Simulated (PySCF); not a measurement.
## Two runs on SF4

System: SF4.
Method of run A: TDDFT PBE0/6-31G*, vertical, gas phase, core orbitals frozen in the response (PySCF 2.14.0).

The geometry comes from this level: PBE0-D3(BJ)/def2-SVP. Text and figures count atoms from 1; the logs count them from 0 in places.

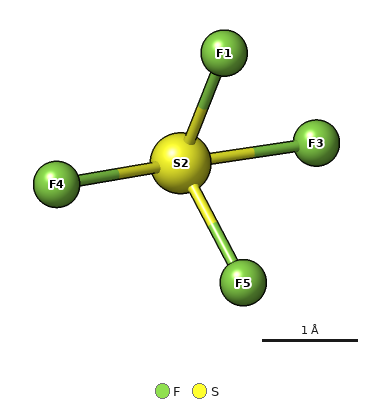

**Figure 1.** The input geometry (ball-and-stick view, seen at a tilt; atoms are numbered from 1 in the order of the input). Bond lengths as drawn: F–S 1.58 to 1.66 Å.

The input, run A:
```
{"job": {"kind": "uv", "xc": "PBE0", "basis": "6-31G*"}, "charge": 0, "multiplicity": 1}
F     -0.036732     1.316753    -0.255666
S     -0.296963    -0.138762     0.303246
F     -1.327699    -0.368460    -0.975097
F      0.881515     0.160110     1.430062
F      0.779879    -0.969640    -0.502545
```

The first line tells a small driver script what to run in PySCF; the rest is the geometry in Å.

Hardware: 1 CPU thread, shared host.

Output (run A):
```
coarse grid: 5968 points
cycle   1  E = -796.7119582178  dE =  9.799e-01  |g| = 1.087e+00  |ddm| = 2.600e+00
cycle   2  E = -796.3212776947  dE =  3.907e-01  |g| = 1.876e+00  |ddm| = 2.048e+00
cycle   3  E = -796.9284703215  dE = -6.072e-01  |g| = 1.157e-01  |ddm| = 1.321e+00
cycle   4  E = -796.9296339715  dE = -1.164e-03  |g| = 8.263e-02  |ddm| = 1.197e-01
cycle   5  E = -796.9307248965  dE = -1.091e-03  |g| = 6.125e-03  |ddm| = 5.231e-02
cycle   6  E = -796.9307328377  dE = -7.941e-06  |g| = 7.688e-04  |ddm| = 5.085e-03
final grid: 58168 points
cycle   7  E = -796.9358036023  dE = -1.529e-05  |g| = 1.735e-03  |ddm| = 1.132e-02
cycle   8  E = -796.9358037685  dE = -1.662e-07  |g| = 1.583e-03  |ddm| = 2.308e-03
cycle   9  E = -796.9358041204  dE = -3.519e-07  |g| = 4.865e-04  |ddm| = 1.207e-03
cycle  10  E = -796.9358041611  dE = -4.074e-08  |g| = 7.959e-05  |ddm| = 3.983e-04
cycle  11  E = -796.9358041622  dE = -1.055e-09  |g| = 2.535e-05  |ddm| = 6.507e-05
cycle  12  E = -796.9358041623  dE = -1.171e-10  |g| = 4.720e-06  |ddm| = 2.187e-05
converged SCF energy = -796.9358041623

Static polarisability (au): isotropic 21.684, principal 16.888 21.393 26.771

Singlet excitations
state   eV       nm        f      main configurations
  1   6.4137    193.3   0.04174   H->L 0.98
  2   7.7768    159.4   0.00000   H-2->L 1.00
  3   7.8439    158.1   0.01320   H-1->L 0.95
  4   8.1189    152.7   0.02877   H->L+1 0.96
  5   8.3949    147.7   0.00140   H-4->L 0.99
  6   8.6010    144.2   0.00001   H-3->L 0.90
  7   9.5639    129.6   0.01006   H-5->L 0.98
  8   9.5962    129.2   0.00000   H-1->L+1 0.56, H-6->L 0.42
  9   9.7980    126.5   0.00000   H-6->L 0.57, H-1->L+1 0.42
 10   9.8142    126.3   0.00525   H-2->L+1 0.75, H->L+2 0.21

Triplet excitations (Tamm-Dancoff, eV): 4.6865 7.2550 7.5128 7.5346
```

For run B the input was changed thus:
```diff
-"basis": "6-31G*"
+"basis": "def2-SVP"
```

How does run B compare with run A?

The total energy of run B is 264.9 kcal/mol higher, which measures the change of settings and not a stability. The HOMO goes from −9.51 to −9.78 eV. The LUMO goes from −1.77 to −2.04 eV. The dipole moment goes from 0.79 to 0.97 D. The SCF takes 13 iterations against 12.

Output (run B):
```
coarse grid: 5968 points
cycle   1  E = -796.2007096671  dE =  9.646e-01  |g| = 1.112e+00  |ddm| = 2.648e+00
cycle   2  E = -795.8057220129  dE =  3.950e-01  |g| = 1.897e+00  |ddm| = 2.089e+00
cycle   3  E = -796.4273658552  dE = -6.216e-01  |g| = 1.229e-01  |ddm| = 1.317e+00
cycle   4  E = -796.4286681781  dE = -1.302e-03  |g| = 8.822e-02  |ddm| = 1.355e-01
cycle   5  E = -796.4299264014  dE = -1.258e-03  |g| = 7.795e-03  |ddm| = 5.811e-02
cycle   6  E = -796.4299373581  dE = -1.096e-05  |g| = 9.442e-04  |ddm| = 5.684e-03
cycle   7  E = -796.4299376068  dE = -2.487e-07  |g| = 3.298e-04  |ddm| = 1.880e-03
final grid: 58168 points
cycle   8  E = -796.5137124697  dE = -1.270e-05  |g| = 2.076e-03  |ddm| = 1.415e-02
cycle   9  E = -796.5137127379  dE = -2.682e-07  |g| = 1.641e-03  |ddm| = 3.179e-03
cycle  10  E = -796.5137131895  dE = -4.515e-07  |g| = 6.323e-04  |ddm| = 1.833e-03
cycle  11  E = -796.5137132553  dE = -6.584e-08  |g| = 5.590e-05  |ddm| = 4.417e-04
cycle  12  E = -796.5137132556  dE = -2.688e-10  |g| = 5.111e-05  |ddm| = 8.440e-05
cycle  13  E = -796.5137132560  dE = -4.422e-10  |g| = 2.314e-06  |ddm| = 3.580e-05
converged SCF energy = -796.5137132560

Static polarisability (au): isotropic 20.083, principal 14.988 19.940 25.323

Singlet excitations
state   eV       nm        f      main configurations
  1   6.4263    192.9   0.04223   H->L 0.98
  2   7.8027    158.9   0.00000   H-2->L 1.00
  3   7.8731    157.5   0.01471   H-1->L 0.96
  4   8.1515    152.1   0.02737   H->L+1 0.95
  5   8.4052    147.5   0.00133   H-4->L 0.99
  6   8.5994    144.2   0.00000   H-3->L 0.90
  7   9.5772    129.5   0.00927   H-5->L 0.98
  8   9.6507    128.5   0.00000   H-6->L 0.54, H-1->L+1 0.45
  9   9.8543    125.8   0.00000   H-1->L+1 0.53, H-6->L 0.46
 10   9.8838    125.4   0.00312   H-2->L+1 0.76, H->L+2 0.19

Triplet excitations (Tamm-Dancoff, eV): 4.6435 7.3023 7.5338 7.5600
```

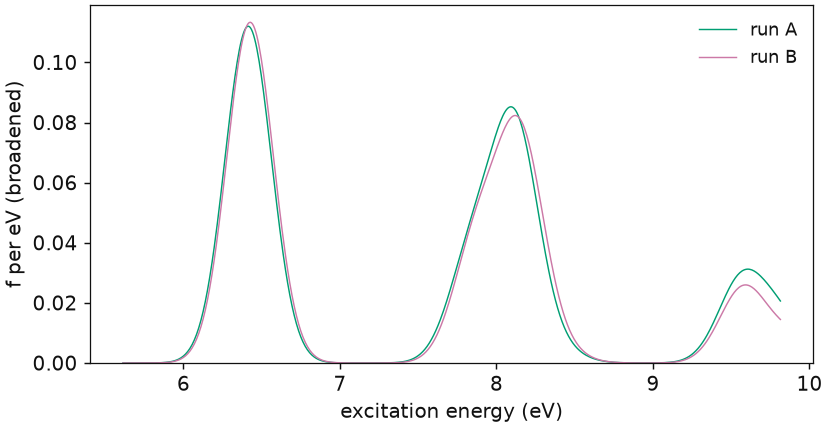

**Figure 2.** Absorption of the two runs from their computed states, each broadened by a Gaussian of 0.35 eV full width; the range ends where the shorter list of states ends.

The two runs side by side:

| quantity | run A | run B |
| --- | --- | --- |
| outcome | converged | converged |
| total energy (hartree) | −796.935804 | −796.513713 |
| HOMO (eV) | −9.51 | −9.78 |
| LUMO (eV) | −1.77 | −2.04 |
| dipole moment (D) | 0.79 | 0.97 |
| lowest excitation (eV) | 6.41 | 6.43 |
| SCF iterations | 12 | 13 |
| strongest computed line (eV) | 6.41 | 6.43 |
| basis functions | 74 | 74 |
| wall time (shared host) | 4.4 s | 4 s |
